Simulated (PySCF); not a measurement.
## Electronic structure of H₃K₃ in real space

```yaml
atoms:
  - { symbol: K, position_ang: [1.9670, 1.3946, -0.6569] }
  - { symbol: H, position_ang: [-0.1377, 1.5052, -1.9306] }
  - { symbol: K, position_ang: [-2.0892, 0.1416, -1.2958] }
  - { symbol: H, position_ang: [-1.9295, -1.3653, 0.6471] }
  - { symbol: K, position_ang: [0.1416, -1.5373, 1.9658] }
  - { symbol: H, position_ang: [2.0479, -0.1387, 1.2703] }
```

Geometry: PBE0-D3(BJ)/def2-SVP.

Theory: CAM-B3LYP/def2-SVPD, SCF density, gas phase (PySCF 2.14.0).

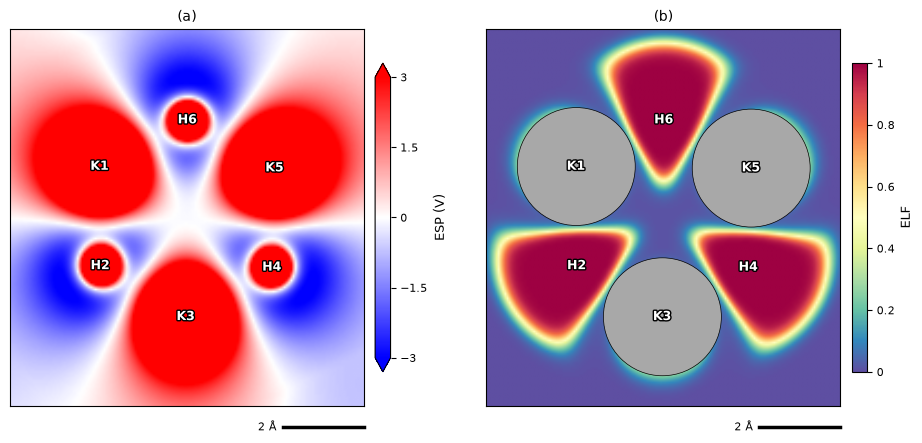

Figure 1. (a) molecular electrostatic potential; (b) electron localisation function on the molecular plane. Grey discs cover the atomic cores in the ELF map.

Question: What does the map show?

Answer: The plane passes through K and H nuclei. K–H (2.46 Å): the ELF climbs to about 1 towards the hydrogen. In this plane, outside the dense part of the molecule, the potential is most negative (−3.1 V) near H2 and H4.

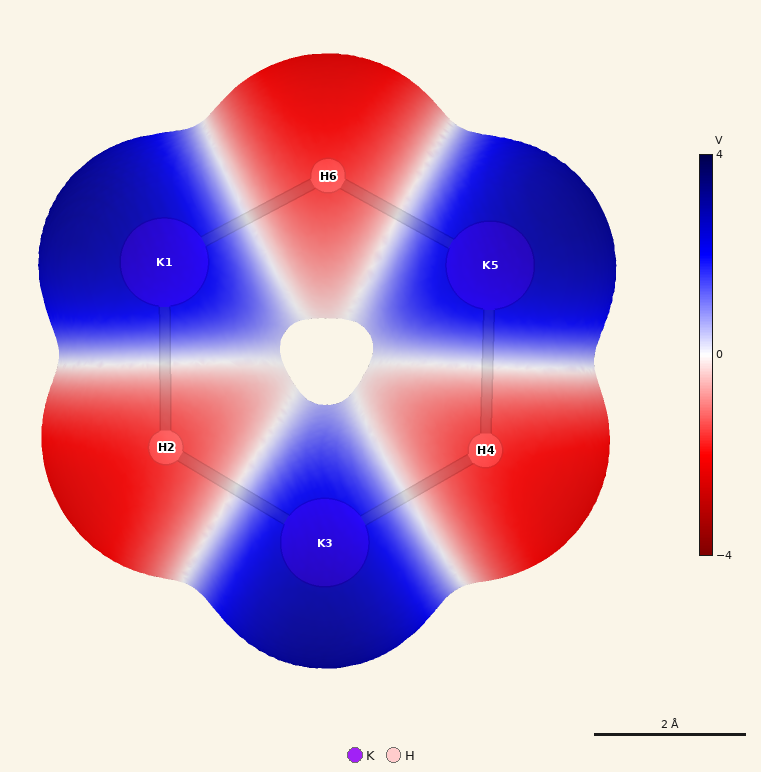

Figure 2. The molecular electrostatic potential painted on the density surface at 0.002 e/bohr³, seen across its widest extent; the colour scale runs from red (negative) to blue (positive).

Question: Describe the electrostatic potential map.

Answer: The most negative region (about −2.4 V) lies over H2, H4 and H6, the most positive (about +3.2 V) over K1, K3 and K5.

Question: What dipole moment does the calculation give?

Answer: Its dipole moment is 0.17 D.

Run time: the TDDFT CAM-B3LYP/def2-SVPD run behind this (6 atoms in its input) took 6.6 s (wall time) on one thread (processor not recorded).
